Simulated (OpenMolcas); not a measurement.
# C2H2FN (fluoroacetonitrile) at 6 levels

Aim: a comparison of 6 runs (HF/def2-SVP, B3LYP/6-31G*, PBE/def2-SVP, r2SCAN/def2-SVP, SVWN5/6-311+G**, RI-MP2/pc-2) of C2H2FN (fluoroacetonitrile). 

Program for the calculation: OpenMolcas 26.06.

8 further runs of the same task are left out: 5 that didn't finish, 3 set aside as unsound or not needed.

### 1 The structure to begin with

The species is C2H2FN (6 atoms), meant as a singlet with charge 0. As SMILES, `N#CCF`. The coordinates come from a PBE0-D4/def2-TZVP relaxation.

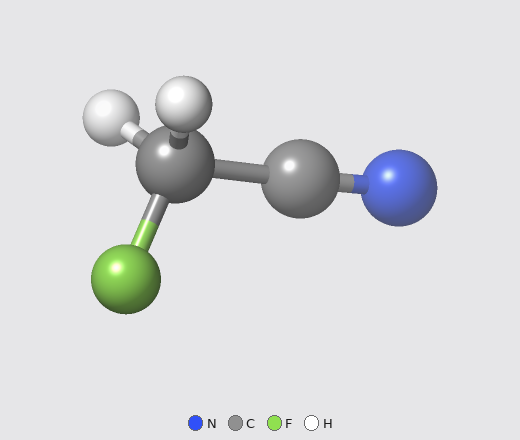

The structure, seen from a chosen angle (nitrogen blue, carbon grey, fluorine green, hydrogen white).

### 2 Energy and forces at HF/def2-SVP (run 1)

run.input

```
* C2H2FN Hartree-Fock

&GATEWAY
 BasLib=$CurrDir
 Coord
 6
 angstrom
 N       -1.529900      -1.437900       0.378100
 C       -0.705300      -0.665400       0.173900
 C        0.326600       0.340600      -0.065100
 F        1.299700      -0.150000      -0.893200
 H        0.778700       0.627700       0.888400
 H       -0.127700       1.220900      -0.528300
 Basis=def2-SVP
 Group=NoSym

&SEWARD

&SCF
 Thresholds=1e-10 1e-07 1e-07 1e-05
 PrOrbitals=1 2

&ALASKA
```

The basis set def2-SVP is read from a file made from the Basis Set Exchange's data (not shown).

Started as:

```bash
$ export MOLCAS_MEM=1860
$ pymolcas run.input > run.log
```

Log:

```text
--- Start Module: gateway ---
[...]
--- Stop Module: gateway /rc=_RC_ALL_IS_WELL_ ---
[...]
      Basis functions           66
[...]
--- Start Module: scf ---
[...]
       Convergence after  15 Iterations
[...]
::    Total SCF energy                               -230.5784723515
[...]
      Total spin, S                                     0.0000000000
[...]
      Total electronic charge=   30.000000
      Total            charge=   -0.000000
[...]
      Dipole Moment (debye):
      Origin of the operator (angstrom)=   -0.0105   -0.4239   -0.1695
                   X=  1.1069E+00               Y=  3.1668E+00               Z=  6.1775E-01           Total=  3.4111E+00
      Quadrupole Moment (debye*angstrom):
[...]
--- Stop Module: scf /rc=_RC_ALL_IS_WELL_ ---
[...]
--- Start Module: alaska ---
[...]
 *              Molecular gradients               *
 **************************************************
  Irreducible representation: a
 ------------------------------------------------------------------------------------------
                              X                       Y                       Z
 ------------------------------------------------------------------------------------------
  N1               -3.35804786662912E-02   -3.14775632680799E-02    8.31000414070093E-03
  C2                3.96318203469734E-02    3.84996016807113E-02   -9.24225138797918E-03
  C3               -1.91096938731188E-02   -6.24958954084232E-03    9.58457958328474E-03
  F4                1.37330005540974E-02   -6.15496153496897E-03   -1.13719900288185E-02
  H5                1.36513684126260E-03    1.58471298618057E-03    4.03282538839278E-03
  H6               -2.03978520290060E-03    3.79779967698113E-03   -1.31316769558421E-03
 ------------------------------------------------------------------------------------------
[...]
```

It took 3.6 s on 1 thread of Arm Neoverse V2, shared host; peak memory 0.41 GiB.

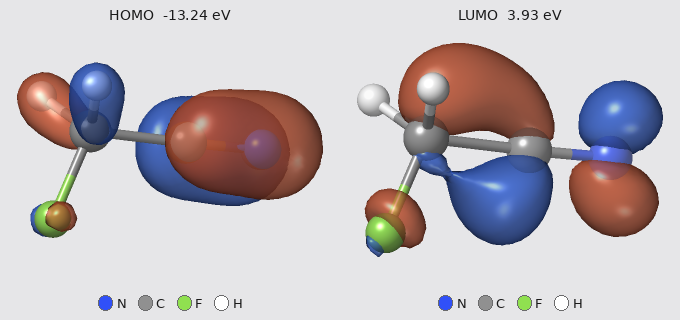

Frontier orbitals of this run, surfaces at ±0.2 Å^-3/2.

### 3 Energy and gradient at B3LYP/6-31G(d) (spherical functions) (run 2)

coord.xyz

```xyz
6

N     -1.529900    -1.437900     0.378100
C     -0.705300    -0.665400     0.173900
C      0.326600     0.340600    -0.065100
F      1.299700    -0.150000    -0.893200
H      0.778700     0.627700     0.888400
H     -0.127700     1.220900    -0.528300
```

calc.input

```
* C2H2FN Kohn-Sham DFT

&GATEWAY
  BASLIB=$CurrDir
  COORD=coord.xyz
  BASIS=6-31Gs
  GROUP=NoSym

&SEWARD
  GRIDINPUT
  Grid=UltraFine
  End of Grid

&SCF
  KSDFT=B3LYP
  THRESHOLDS=1e-10 1e-07 1e-07 1e-05
  PRORBITALS=1 1

&ALASKA
```

The basis set 6-31G* is read from a file made from the Basis Set Exchange's data (not shown).

Started as:

```bash
$ export MOLCAS_MEM=1860
$ pymolcas calc.input > calc.log
```

Log:

```text
--- Start Module: gateway ---
[...]
--- Stop Module: gateway /rc=_RC_ALL_IS_WELL_ ---
[...]
      Basis functions           60
[...]
--- Start Module: scf ---
[...]
       Convergence after  16 Iterations
[...]
::    Total KS-DFT energy                            -231.9617740418
[...]
      Total spin, S                                     0.0000000000
[...]
      Total electronic charge=   30.000000
      Total            charge=   -0.000000
[...]
      Dipole Moment (debye):
      Origin of the operator (angstrom)=   -0.0105   -0.4239   -0.1695
                   X=  1.2207E+00               Y=  2.8056E+00               Z=  3.9371E-01           Total=  3.0848E+00
      Quadrupole Moment (debye*angstrom):
[...]
--- Stop Module: scf /rc=_RC_ALL_IS_WELL_ ---
[...]
--- Start Module: alaska ---
[...]
 *              Molecular gradients               *
 **************************************************
  Irreducible representation: a
 ------------------------------------------------------------------------------------------
                              X                       Y                       Z
 ------------------------------------------------------------------------------------------
  N1                1.99591355148279E-02    1.92477506540154E-02   -4.71060195415252E-03
  C2               -1.43336283364146E-02   -1.43630177995133E-02    3.15583860078705E-03
  C3               -2.95312284661842E-04   -4.66320648090424E-03   -1.78784391633524E-03
  F4               -6.09764518767086E-03    3.35369797076401E-03    5.29959559916904E-03
  H5               -1.74422552903453E-04   -1.41512211324191E-03   -1.84005619936878E-03
  H6                9.41872846841774E-04   -2.16010223107244E-03   -1.16932130082237E-04
 ------------------------------------------------------------------------------------------
[...]
```

Wall time 14 s (1 thread of Arm Neoverse V2, shared host); peak memory 0.39 GiB.

Runs 3 to 5 aren't shown in full; the table further down has their settings and results.

### 4 A single-point energy at RI-MP2/pc-2 (Cholesky decomposition) (run 6)

job.inp

```
* C2H2FN RI-MP2
&GATEWAY
COORD
6
angstrom
N       -1.529900      -1.437900       0.378100
C       -0.705300      -0.665400       0.173900
C        0.326600       0.340600      -0.065100
F        1.299700      -0.150000      -0.893200
H        0.778700       0.627700       0.888400
H       -0.127700       1.220900      -0.528300
BASIS
pc-2
GROUP
NoSym
&SEWARD
MEDIUM
&SCF
PRORBITALS
0
&MBPT2
FROZEN
4
```

Started as:

```bash
$ export MOLCAS_MEM=1860
$ pymolcas job.inp > job.log
```

Log:

```text
--- Start Module: gateway ---
[...]
--- Stop Module: gateway /rc=_RC_ALL_IS_WELL_ ---
[...]
      Basis functions          148
[...]
--- Start Module: scf ---
[...]
       Convergence after  13 Iterations
[...]
::    Total SCF energy                               -230.8515504595
[...]
      Total spin, S                                     0.0000000000
[...]
      Total electronic charge=   30.000000
      Total            charge=   -0.000000
[...]
      Dipole Moment (debye):
      Origin of the operator (angstrom)=   -0.0105   -0.4239   -0.1695
                   X=  1.2551E+00               Y=  3.2268E+00               Z=  5.4805E-01           Total=  3.5054E+00
      Quadrupole Moment (debye*angstrom):
[...]
--- Stop Module: scf /rc=_RC_ALL_IS_WELL_ ---
[...]
--- Start Module: mbpt2 ---
[...]
WARNING!
Default frozen orbitals as non valence orbitals is overwritten by user input.
Default values:   4
[...]
       Reference weight ( Cref**2 )         =        0.82812
::    Total MBPT2 energy                             -231.5867000334
[...]
--- Stop Module: mbpt2 /rc=_RC_ALL_IS_WELL_ ---
[...]
```

Wall time 18 s (1 thread of Arm Neoverse V2, shared host); peak memory 0.24 GiB.

### 5 Overview of the runs

```tsv
run	level	integration grid	integral approximation	energy (Eh)	dipole moment (D) of the reference	HOMO energy (eV)	LUMO energy (eV)	wall time
1	HF/def2-SVP	–	none	-230.578472	3.41	-13.24	3.93	3.6 s
2	B3LYP/6-31G* (spherical functions)	UltraFine	none	-231.961774	3.08	-9.33	-0.26	14 s
3	PBE/def2-SVP	UltraFine	none	-231.536808	2.99	-8.21	-1.32	19 s
4	r2SCAN/def2-SVP	UltraFine	none	-231.668871	3.14	-8.65	-1.15	21 s
5	SVWN5/6-311+G**	UltraFine	none	-230.254261	3.29	-8.70	-2.09	22 s
6	RI-MP2/pc-2 (Cholesky decomposition)	–	CD medium	-231.586700	3.51	-13.21	2.42	18 s
```

### 6 Results

| quantity | value |
| --- | --- |
| run 6: total energy | -231.58670 Eh |
| run 6: dipole moment (mean-field density) | 3.51 D |
| run 6: HOMO energy (Hartree–Fock orbitals) | -13.21 eV |
| run 6: LUMO energy (Hartree–Fock orbitals) | 2.42 eV |
| run 6: HOMO–LUMO gap (Hartree–Fock orbitals) | 15.63 eV |
| run 6: correlation energy (4 core orbitals frozen) | -735.1 mEh |

Over runs 1, 2, 3, 4, 5 the dipole moment (its size) runs from 2.99 D (PBE/def2-SVP) to 3.41 D (HF/def2-SVP). Over runs 1, 2, 3, 4, 5 the HOMO–LUMO gap runs from 6.61 eV (SVWN5/6-311+G**) to 17.16 eV (HF/def2-SVP). The two ends differ in method and basis. Totals of different functionals can't be ranked against each other. All runs together took 98 s, the longest 22 s.
